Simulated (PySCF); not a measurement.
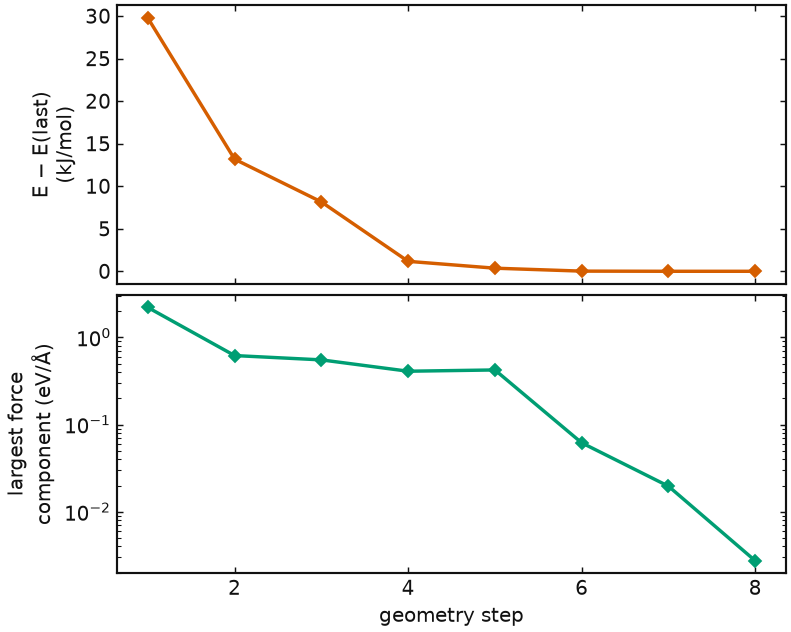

History of a geometry optimisation. The run: PdNCl molecule, by PySCF, RKS-based PBE0, Pd def2-TZVP with ECP28, N def2-TZVP, Cl def2-TZVP; non-relativistic Hamiltonian with scalar-relativistic core potentials; density fitting. The start has point group Cs, which is kept. A held symmetry can leave a saddle point.

The optimisation met its thresholds at geometry 8, counting the start as the first. The energy fell by about 30 kJ/mol from the first step to the last. The largest force component goes from about 2.2 eV/Å at the start to 2.7 × 10⁻³ eV/Å at the end.

Timing: the PySCF run behind this (3 atoms in its input) took 11 s on 4 threads (processor not recorded).
